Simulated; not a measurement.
# Dielectric response of BaS (001) films, part 2 of 5

How well do thin rocksalt BaS (001) films screen a perpendicular field?

Plane-wave DFT, PBE, built-in PAW (set soft_1); PAW set soft_1 (the session's first sound run).

So far, electron affinity, upper face (eV): step 2 (relaxing the film, 6 atoms, units 3) 2.02.

**3. Single point on the relaxed film, 6 atoms, units 3**

The film was relaxed beforehand; a single point on the relaxed positions gives its levels and potential.

Input file input.yaml:

```yaml
crystal:
  lattice:
    - [4.51841233, 0.0, 0.0]
    - [0.0, 4.51841233, 0.0]
    - [0.0, 0.0, 24.39]
  atoms:
    - { symbol: Ba, position: [0.5, 0.5, 0.3705645628] }
    - { symbol: S, position: [0.0, 0.0, 0.3699387765] }
    - { symbol: Ba, position: [0.0, 0.0, 0.4999999866] }
    - { symbol: S, position: [0.5, 0.5, 0.5000000122] }
    - { symbol: Ba, position: [0.5, 0.5, 0.6294354226] }
    - { symbol: S, position: [0.0, 0.0, 0.6300612393] }
kpoints:
  mp_grid: { grid: [6, 6, 1] }
hamiltonian:
  xc: pbe
  pseudopotentials: { kind: paw, paw: { folder: soft_1 } }
scf:
  occupations: { method: fixed }
  convergence: { dr2_threshold: 1.0e-09 }
efield:
  axis: 3
  dipole_correction: true
  ramp_position: 0.97
  ramp_width: 0.06
output:
  eigenvalues: true
  write_potential: true
  write_density: true
  volumetric_format: npy
```

Started as:

```console
$ dft run input.yaml --threads 4 --pin off --max-ram 8192MiB --backend cpu --events-out ev --progress --plain --runs-dir out
```

Numbers of over 12 decimals in the logs are rounded to 6 here.

Output:

```text
[...]
Crystal: 6 atoms, lattice volume = 497.947 Å³
Basis set: ecut = 420 eV, 9769 PW (Γ)
Bands: 30, of which v1, the nominal top of the filled ones, is band 24 counted from 1 (23 counted from 0)
Symmetry: 8 space group operations
k-points: 10 of 36
[...]
SCF iter   1: F=—  HF=-20569.815849 eV  |F-HF|=—  |Δ(HF+E_count)|=         —  Δρ=2.29e-2  dr2=8.55e0  ethr=3.10e-3  p=0.000 e·Å  D=6.17e-15 V/Å  ΔV_dip=-0.00 eV  dr2_dipole=6.21e-11  V_vac-E_F(+/−)=8.99/8.99 eV  ⟨swp⟩=7.8  Hψ=1444  notcnv=0  defer=32
[...]
SCF iter  12: F=-20567.284721 eV  HF=-20567.284721 eV  |F-HF|=3.64e-12  |Δ(HF+E_count)|=  3.06e-10  Δρ=9.44e-8  dr2=8.13e-11  ethr=2.08e-12  p=-0.000 e·Å  D=-8.25e-7 V/Å  ΔV_dip=0.00 eV  dr2_dipole=1.39e-11  V_vac-E_F(+/−)=4.22/4.22 eV  ⟨swp⟩=17.3  Hψ=1650  notcnv=0
SCF 1 converged in 12 iterations: F = -20567.284721 eV  dr2 = 8.13e-11
[...]
WARN: The output density's exchange-correlation potential varies sharply where the density is thin. Do not read a vacuum level from v_tot or v_xc, or from such a field of the output density. On a cell that repeats whose density bears no net charge and no dipole along the vacuum's axis use v_es (v_loc + v_h of the components); under efield.dipole_correction with no amplitude use v_es + v_field, which holds any externa [...]
SCF converged after 12 iterations
Free energy (F): -20567.284721 eV
[...]
Internal energy: -20567.284721 eV  (E = F + TS)
E sigma→0 (E₀):  -20567.284721 eV
Fermi energy:    -0.210724 eV
Dipole field:    D = 0.000002 V/Å  (p = 0.000006 e·Å, saw-weighted, corrected)
Work function:   Φ+ = 4.2196 eV   Φ− = 4.2197 eV
[...]
--- Band table (eV; the first three rows and the last of 10) ---
  k-point 0: bands = [... 20 lower, -0.2679, -0.2679, -0.2107, -0.2107, 1.9900, 2.5179, 2.6844, 3.0996, ... 2 higher]
  k-point 1: bands = [... 20 lower, -0.6960, -0.5350, -0.5005, -0.4848, 2.5222, 2.9226, 2.9948, 3.2843, ... 2 higher]
  k-point 2: bands = [... 20 lower, -0.9767, -0.9726, -0.9311, -0.5824, 3.4438, 3.6554, 3.8040, 3.9758, ... 2 higher]
  k-point 9: bands = [... 20 lower, -0.5645, -0.4304, -0.4304, -0.2653, 2.3102, 2.3102, 3.5833, 3.5833, ... 2 higher]
```

Run time: 5.8 s. Hardware: 4 threads of Arm Neoverse V1, shared host; peak memory 0.75 GiB.

This step gave:

| Item | Value |
| --- | --- |
| dipole along the normal | 6.48e-6 e·Å |

Running mean over 3.195 Å of the planar mean; the ramp of the sawtooth is left out. The electron's electrostatic potential energy less the highest filled level by z:

| z (Å) | electron's electrostatic potential energy less the highest filled level (eV) |
| --- | --- |
| 4 | 4.22 |
| 6 | 4.10 |
| 8 | -1.49 |
| 10 | -2.64 |
| 12 | -2.59 |
| 14 | -2.70 |
| 16 | -2.23 |
| 18 | 3.90 |
| 20 | 4.22 |

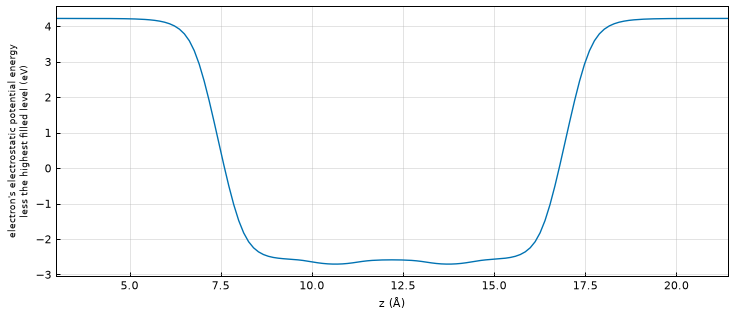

Electron's electrostatic potential energy less the highest filled level, plotted against z.

The gap is 2.20 eV, with the valence edge 4.22 eV and the conduction edge 2.02 eV under the upper vacuum level.

**4. Atoms held, 6 atoms, units 3, field 0.1 V/Å**

A sawtooth potential applies the field, turning back in the middle of the vacuum. With the dipole correction the typed value is the field outside the slab. The induced dipole is small, so the SCF threshold is tight.

Changes to input.yaml since step 3:

```diff
@@ -19,3 +19,3 @@
   occupations: { method: fixed }
-  convergence: { dr2_threshold: 1.0e-09 }
+  convergence: { dr2_threshold: 1.0e-10 }
 efield:
@@ -25,4 +25,4 @@
   ramp_width: 0.06
+  amplitude: 0.1
 output:
-  eigenvalues: true
   write_potential: true
```

Output:

```text
[...]
Crystal: 6 atoms, lattice volume = 497.947 Å³
Basis set: ecut = 420 eV, 9769 PW (Γ)
Bands: 30, of which v1, the nominal top of the filled ones, is band 24 counted from 1 (23 counted from 0)
Symmetry: 8 space group operations
k-points: 10 of 36
[...]
SCF iter   1: F=—  HF=-20569.820747 eV  |F-HF|=—  |Δ(HF+E_count)|=         —  Δρ=2.29e-2  dr2=8.55e0  ethr=3.10e-3  p=0.113 e·Å  D=4.12e-2 V/Å  ΔV_dip=-1.00 eV  dr2_dipole=1.70e-3  V_vac-E_F(+/−)=9.57/8.35 eV  ⟨swp⟩=7.8  Hψ=1448  notcnv=0  defer=31
[...]
SCF iter  12: F=-20567.289307 eV  HF=-20567.289307 eV  |F-HF|=2.18e-11  |Δ(HF+E_count)|=   1.16e-9  Δρ=1.09e-7  dr2=8.09e-11  ethr=1.00e-12  p=0.092 e·Å  D=3.33e-2 V/Å  ΔV_dip=-0.81 eV  dr2_dipole=1.31e-11  V_vac-E_F(+/−)=4.85/3.44 eV  ⟨swp⟩=18.3  Hψ=1789  notcnv=0
SCF 1 converged in 12 iterations: F = -20567.289307 eV  dr2 = 8.09e-11
[...]
SCF converged after 12 iterations
[...]
Free energy (F): -20567.289307 eV
[...]
Internal energy: -20567.289307 eV  (E = F + TS)
E sigma→0 (E₀):  -20567.289307 eV
Fermi energy:    -0.174032 eV
Dipole field:    D = 0.033331 V/Å  (p = 0.091720 e·Å, saw-weighted, corrected)
Work function:   not extracted (applied field tilts the vacuum); planar V_es + V_field profile in the machine report
[...]
--- Band table (eV; the first three rows and the last of 10) ---
  k-point 0: bands = [... 20 lower, -0.3066, -0.3066, -0.1740, -0.1740, 1.9857, 2.5178, 2.6104, 3.1430, ... 2 higher]
  k-point 1: bands = [... 20 lower, -0.6423, -0.5761, -0.4929, -0.4459, 2.5174, 2.8344, 2.9993, 3.3414, ... 2 higher]
  k-point 2: bands = [... 20 lower, -1.0193, -0.9824, -0.8906, -0.5743, 3.3470, 3.7179, 3.7996, 3.9862, ... 2 higher]
  k-point 9: bands = [... 20 lower, -0.5851, -0.4108, -0.4108, -0.2592, 2.3072, 2.3072, 3.5822, 3.5822, ... 2 higher]
```

It took 5.7 s on 4 threads; peak memory 0.73 GiB.

Numbers from this step:

- gap on the k-mesh: 2.160 eV
- dipole along the normal: 0.09172 e·Å

The dipole is 0.0917 e·Å, and the gap on the mesh 2.160 eV.

**5. Single point, 6 atoms, units 3, field -0.1 V/Å**

Changes to input.yaml since step 4:

```diff
@@ -25,3 +25,3 @@
   ramp_width: 0.06
-  amplitude: 0.1
+  amplitude: -0.1
 output:
```

Output:

```text
[...]
Crystal: 6 atoms, lattice volume = 497.947 Å³
Basis set: ecut = 420 eV, 9769 PW (Γ)
Bands: 30, of which v1, the nominal top of the filled ones, is band 24 counted from 1 (23 counted from 0)
Symmetry: 8 space group operations
k-points: 10 of 36
[...]
k-point 0: bands = [... 20 lower, -0.3066, -0.3066, -0.1740, -0.1740, 1.9857, 2.5178, 2.6104, 3.1430, ... 2 higher]
  k-point 1: bands = [... 20 lower, -0.6423, -0.5761, -0.4929, -0.4459, 2.5174, 2.8344, 2.9993, 3.3414, ... 2 higher]
  k-point 2: bands = [... 20 lower, -1.0193, -0.9824, -0.8906, -0.5743, 3.3470, 3.7179, 3.7996, 3.9862, ... 2 higher]
  k-point 9: bands = [... 20 lower, -0.5851, -0.4108, -0.4108, -0.2592, 2.3072, 2.3072, 3.5822, 3.5822, ... 2 higher]
[key lines of the parts left out:]
SCF converged after 12 iterations
Free energy (F): -20567.289307 eV
Fermi energy:    -0.174033 eV
Dipole field:    D = -0.033332 V/Å  (p = -0.091725 e·Å, saw-weighted, corrected)
```

Wall time 5.6 s (4 threads); peak memory 0.73 GiB; 21 s of CPU time.

The dipole is -0.0917 e·Å, and the gap on the mesh 2.160 eV.

**6. Response with the atoms held, 6 atoms, units 3**

This step: plane-wave DFT, PBE, built-in PAW (set soft_1); response to a field along the normal, atoms held; PAW set soft_1.

The two fields give this film's response with the atoms held: the electronic part.

This step gave:

```
equivalent conductor thickness p/(ε₀AE) : 8.130 Å
distance between the outer atoms        : 6.344 Å
thickness                               : 9.585 Å
```

Local field over the applied field, running mean. From the potentials at -0.1 and 0.1 V/Å; running mean over 3.195 Å, taken twice. Local field over applied field against z:

| z (Å) | local field over applied field |
| --- | --- |
| 5 | 0.950 |
| 6 | 0.837 |
| 7 | 0.644 |
| 8 | 0.427 |
| 9 | 0.268 |
| 10 | 0.197 |
| 11 | 0.188 |
| 12 | 0.190 |
| 13 | 0.189 |
| 14 | 0.190 |
| 15 | 0.230 |
| 16 | 0.355 |
| 17 | 0.557 |
| 18 | 0.770 |
| 19 | 0.916 |
| 20 | 0.980 |

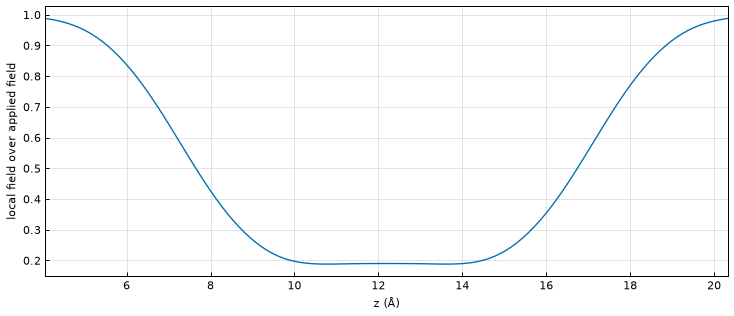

Local field over applied field, plotted against z.

Electrons, planar mean, per unit field. Induced electron density against z:

| z (Å) | induced electron density (e/Å³ per V/Å) |
| --- | --- |
| 5 | 7.8e-5 |
| 6 | 4.1e-4 |
| 7 | 0.00171 |
| 8 | 0.00327 |
| 9 | 4.8e-4 |
| 10 | -0.00244 |
| 11 | 0.00164 |
| 12 | 9.0e-5 |
| 13 | -0.00226 |
| 14 | 0.00116 |
| 15 | 2.7e-4 |
| 16 | -0.00143 |
| 17 | -0.00262 |
| 18 | -7.4e-4 |
| 19 | -1.5e-4 |
| 20 | -2.6e-5 |

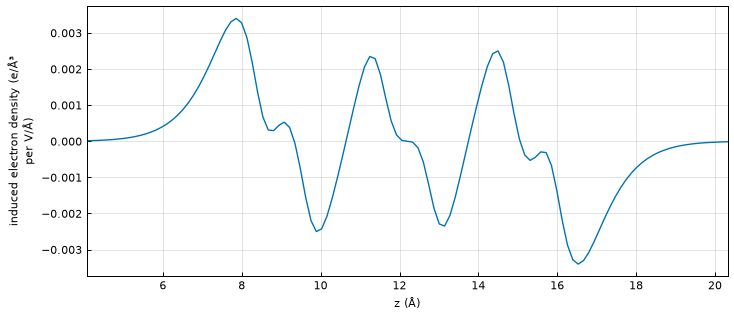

Induced electron density, plotted against z.

By hand: between -0.1 and 0.1 V/Å the dipole changes by 0.1834 e·Å, a slope of 0.9172 e·Å²/V. A perfect conductor of thickness t has p = ε₀AEt, so t = 180.95 × 0.9172 / 20.416 = 8.13 Å (e/ε₀ = 180.95 V·Å, A in Å²).

The induced dipole is that of a conductor 8.13 Å thick.

**7. Relaxing in the field, 6 atoms, field 0.05 V/Å**

This step: plane-wave DFT, PBE, built-in PAW (set soft_1); PAW set soft_1.

Now the atoms may follow the field. A weak field makes forces of meV/Å to tens of meV/Å, so the force tolerance is set well below the usual one.

Changes to input.yaml since step 5:

```diff
@@ -25,3 +25,6 @@
   ramp_width: 0.06
-  amplitude: -0.1
+  amplitude: 0.05
+relax:
+  f_tol: 0.0006
+  max_steps: 70
 output:
```

Output:

```text
[...]
Crystal: 6 atoms, lattice volume = 497.947 Å³
Basis set: ecut = 420 eV, 9769 PW (Γ), exchange–correlation on 64×64×360 points (8 copies of the dense FFT grid, shifted against one another)
Bands: 30, of which v1, the nominal top of the filled ones, is band 24 counted from 1 (23 counted from 0)
Symmetry: 8 space group operations
k-points: 10 of 36
[...]
SCF iter   1: F=—  HF=-20569.817019 eV  |F-HF|=—  |Δ(HF+E_count)|=         —  Δρ=2.29e-2  dr2=8.55e0  ethr=3.10e-3  p=0.057 e·Å  D=2.06e-2 V/Å  ΔV_dip=-0.50 eV  dr2_dipole=4.26e-4  V_vac-E_F(+/−)=9.28/8.67 eV  ⟨swp⟩=7.8  Hψ=1444  notcnv=0  defer=32
[...]
SCF iter  12: F=-20567.285730 eV  HF=-20567.285730 eV  |F-HF|=7.28e-11  |Δ(HF+E_count)|=   1.12e-9  Δρ=1.28e-7  dr2=6.64e-11  ethr=1.00e-12  p=0.046 e·Å  D=1.67e-2 V/Å  ΔV_dip=-0.41 eV  dr2_dipole=5.24e-12  V_vac-E_F(+/−)=4.54/3.84 eV  ⟨swp⟩=8.1  Hψ=1716  notcnv=0
SCF 1 converged in 12 iterations: F = -20567.285730 eV  dr2 = 6.64e-11
[...]
relax step   1: F+E_penalty+E_count = -20567.28572987 eV  Δ(F+E_penalty+E_count) = +0.000e0 eV  max|allowed force component| = 2.673e-2 eV/Å  Δτ_max = 0.0000 Å  (12 SCF iters, accepted)
[...]
SCF iter   9: F=-20567.285664 eV  HF=-20567.285664 eV  |F-HF|=3.64e-12  |Δ(HF+E_count)|=  1.82e-10  Δρ=5.69e-8  dr2=1.56e-11  ethr=1.00e-12  p=0.066 e·Å  D=2.40e-2 V/Å  ΔV_dip=-0.59 eV  dr2_dipole=5.12e-14  V_vac-E_F(+/−)=4.46/3.94 eV  ⟨swp⟩=6.9  Hψ=1555  notcnv=0
SCF 2 converged in 9 iterations: F = -20567.285664 eV  dr2 = 1.56e-11
relax step   2: F+E_penalty+E_count = -20567.28566407 eV  Δ(F+E_penalty+E_count) = +6.580e-5 eV  max|allowed force component| = 3.197e-2 eV/Å  Δτ_max = 0.0104 Å  (9 SCF iters, rejected (line search))
SCF iter   1: F=—  HF=-20567.285899 eV  |F-HF|=—  |Δ(HF+E_count)|=         —  Δρ=1.09e-4  dr2=3.27e-4  ethr=1.20e-5  p=0.066 e·Å  D=2.40e-2 V/Å  ΔV_dip=-0.59 eV  dr2_dipole=2.18e-4  V_vac-E_F(+/−)=4.46/3.94 eV  ⟨swp⟩=4.3  Hψ=627  notcnv=0  defer=40
[...]
SCF iter   8: F=-20567.285983 eV  HF=-20567.285983 eV  |F-HF|=1.13e-10  |Δ(HF+E_count)|=   1.47e-9  Δρ=1.09e-7  dr2=6.20e-11  ethr=1.00e-12  p=0.056 e·Å  D=2.04e-2 V/Å  ΔV_dip=-0.50 eV  dr2_dipole=1.23e-13  V_vac-E_F(+/−)=4.51/3.90 eV  ⟨swp⟩=6.0  Hψ=1749  notcnv=0
SCF 3 converged in 8 iterations: F = -20567.285983 eV  dr2 = 6.20e-11
relax step   3: F+E_penalty+E_count = -20567.28598274 eV  Δ(F+E_penalty+E_count) = -2.529e-4 eV  max|allowed force component| = 2.412e-3 eV/Å  Δτ_max = 0.0047 Å  (8 SCF iters, accepted)
[...]
relax step   4: F+E_penalty+E_count = -20567.28598258 eV  Δ(F+E_penalty+E_count) = +1.623e-7 eV  max|allowed force component| = 1.524e-3 eV/Å  Δτ_max = 0.0008 Å  (6 SCF iters, rejected (line search))
SCF iter   1: F=—  HF=-20567.285821 eV  |F-HF|=—  |Δ(HF+E_count)|=         —  Δρ=1.07e-5  dr2=3.18e-6  ethr=5.59e-8  p=0.056 e·Å  D=2.04e-2 V/Å  ΔV_dip=-0.50 eV  dr2_dipole=5.92e-8  V_vac-E_F(+/−)=4.51/3.90 eV  ⟨swp⟩=2.2  Hψ=553  notcnv=0  defer=18
[...]
SCF iter   6: F=-20567.285983 eV  HF=-20567.285983 eV  |F-HF|=5.09e-11  |Δ(HF+E_count)|=  8.37e-11  Δρ=5.72e-8  dr2=1.39e-11  ethr=1.00e-12  p=0.056 e·Å  D=2.03e-2 V/Å  ΔV_dip=-0.50 eV  dr2_dipole=1.17e-12  V_vac-E_F(+/−)=4.51/3.89 eV  ⟨swp⟩=6.0  Hψ=1452  notcnv=0
SCF 5 converged in 6 iterations: F = -20567.285983 eV  dr2 = 1.39e-11
relax step   5: F+E_penalty+E_count = -20567.28598339 eV  Δ(F+E_penalty+E_count) = -6.539e-7 eV  max|allowed force component| = 7.365e-5 eV/Å  Δτ_max = 0.0003 Å  (6 SCF iters, accepted)
NSCF: frozen V_eff on 10 k-points
[...]
SCF converged after 6 iterations
[...]
Free energy (F): -20567.285983 eV
[...]
Internal energy: -20567.285983 eV  (E = F + TS)
E sigma→0 (E₀):  -20567.285983 eV
Fermi energy:    -0.210579 eV
Dipole field:    D = 0.020347 V/Å  (p = 0.055991 e·Å, saw-weighted, corrected)
Work function:   not extracted (applied field tilts the vacuum); planar V_es + V_field profile in the machine report
[...]
--- Forces (eV/Å), atoms counted from 1 ---
  atom   1  Ba    -0.00000000     0.00000000    -0.00002643
  atom   2  S      0.00000000     0.00000000     0.00000275
  atom   3  Ba     0.00000000     0.00000000     0.00007362
  atom   4  S     -0.00000000     0.00000000     0.00000072
  atom   5  Ba    -0.00000000     0.00000000    -0.00000639
  atom   6  S      0.00000000     0.00000000    -0.00004442
  max |Σ_I F_I| component: 1.53e-7 eV/Å
--- Band table (eV; the first three rows and the last of 10) ---
  k-point 0: bands = [... 20 lower, -0.2684, -0.2684, -0.2106, -0.2106, 1.9899, 2.5178, 2.6771, 3.1013, ... 2 higher]
  k-point 1: bands = [... 20 lower, -0.6940, -0.5355, -0.5003, -0.4846, 2.5220, 2.9133, 2.9955, 3.2878, ... 2 higher]
  k-point 2: bands = [... 20 lower, -0.9773, -0.9728, -0.9307, -0.5823, 3.4332, 3.6621, 3.8039, 3.9753, ... 2 higher]
  k-point 9: bands = [... 20 lower, -0.5649, -0.4305, -0.4305, -0.2653, 2.3103, 2.3103, 3.5834, 3.5834, ... 2 higher]
--- Relaxed structure (5 steps of the walk, 3 accepted, 0 SCFs on fresh bases) ---
  F+E_penalty+E_count = -20567.28598339 eV   max|allowed force component| = 7.365e-5 eV/Å
  atoms:
    - { symbol: Ba, position: [0.5, 0.5, 0.370738] }
    - { symbol: S, position: [0, 0.0, 0.369754] }
    - { symbol: Ba, position: [0, 0.0, 0.500053] }
    - { symbol: S, position: [0.5, 0.5, 0.499985] }
    - { symbol: Ba, position: [0.5, 0.5, 0.629604] }
    - { symbol: S, position: [0, 0.0, 0.629866] }
```

The job ended after 16 s (4 threads; peak memory 0.73 GiB; 62 s of CPU time).

Hardly anything moved in the relaxation; the energy changed by under 0.2 meV an atom.

This step gave:

* gap on the k-mesh: 2.200 eV
* dipole along the normal: 0.05599 e·Å

The relaxation took 5 steps and lowered the energy by 2.5e-4 eV; the largest force on the free atoms ends at 7.4e-5 eV/Å.

The dipole is 0.0560 e·Å, and the gap on the mesh 2.200 eV.

**8. Field on, atoms free, 6 atoms, field -0.05 V/Å**

The opposite sign, again from the field-free geometry; the difference of the two cancels what relaxes without a field.

Changes to input.yaml since step 7:

```diff
@@ -25,3 +25,3 @@
   ramp_width: 0.06
-  amplitude: 0.05
+  amplitude: -0.05
 relax:
```

Output:

```text
[...]
Crystal: 6 atoms, lattice volume = 497.947 Å³
Basis set: ecut = 420 eV, 9769 PW (Γ), exchange–correlation on 64×64×360 points (8 copies of the dense FFT grid, shifted against one another)
Bands: 30, of which v1, the nominal top of the filled ones, is band 24 counted from 1 (23 counted from 0)
Symmetry: 8 space group operations
k-points: 10 of 36
[...]
--- Relaxed structure (5 steps of the walk, 3 accepted, 0 SCFs on fresh bases) ---
  F+E_penalty+E_count = -20567.28598339 eV   max|allowed force component| = 7.314e-5 eV/Å
  atoms:
    - { symbol: Ba, position: [0.5, 0.5, 0.370396] }
    - { symbol: S, position: [0, 0.0, 0.370134] }
    - { symbol: Ba, position: [0, 0.0, 0.499947] }
    - { symbol: S, position: [0.5, 0.5, 0.500015] }
    - { symbol: Ba, position: [0.5, 0.5, 0.629262] }
    - { symbol: S, position: [0, 0.0, 0.630246] }
[key lines of the parts left out:]
SCF converged after 6 iterations
Free energy (F): -20567.285983 eV
Fermi energy:    -0.210579 eV
Dipole field:    D = -0.020346 V/Å  (p = -0.055989 e·Å, saw-weighted, corrected)
```

Run time: 16 s. Hardware: 4 threads; peak memory 0.73 GiB.

Hardly anything moved in the relaxation; the energy changed by under 0.2 meV an atom.

The relaxation took 5 steps and lowered the energy by 2.5e-4 eV; the largest force on the free atoms ends at 7.3e-5 eV/Å.

The dipole is -0.0560 e·Å, and the gap on the mesh 2.200 eV.

**9. Response with the atoms relaxed, 6 atoms, units 3**

This step: plane-wave DFT, PBE, built-in PAW (set soft_1); response to a field along the normal, atoms relaxed; PAW set soft_1.

The two relaxed runs give the static response.

This step gave:

* equivalent conductor thickness p/(ε₀AE): 9.925 Å

Local field over the applied field, running mean. From the potentials at -0.05 and 0.05 V/Å; running mean over 3.195 Å, taken twice. Local field over applied field against z:

| z (Å) | local field over applied field |
| --- | --- |
| 5 | 0.954 |
| 6 | 0.820 |
| 7 | 0.554 |
| 8 | 0.248 |
| 9 | 0.0409 |
| 10 | -0.00880 |
| 11 | 0.0651 |
| 12 | 0.0979 |
| 13 | 0.0912 |
| 14 | 0.0168 |
| 15 | 0.00315 |
| 16 | 0.150 |
| 17 | 0.432 |
| 18 | 0.731 |
| 19 | 0.916 |
| 20 | 0.981 |

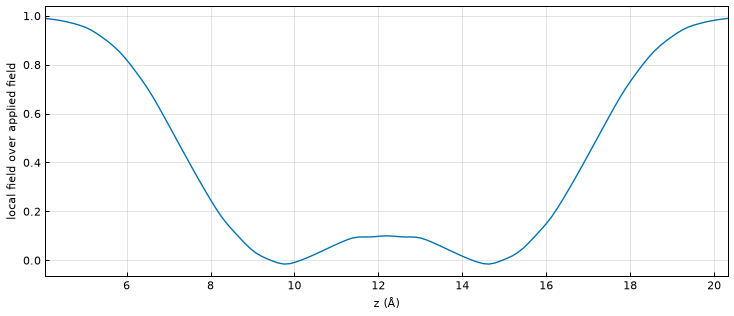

Local field over applied field against z.

The induced dipole is that of a conductor 9.92 Å thick.

(Part 2 of 5 ends here.)

[Logs are printed without paths, hosts, clocks, repeated set-up lines and the standing remarks that a program may print on its own settings, such as how far it seeks lower states.]

[Hosts, paths, dates, database ids (printed as entryN), source tags and the programs' standing remarks are cut or masked in the printed files.]

[Maps of the electrostatic potential energy from the program leave out the sawtooth potential of an applied field or a dipole correction, so their vacuum need not be flat; planar profiles and work functions include it.]
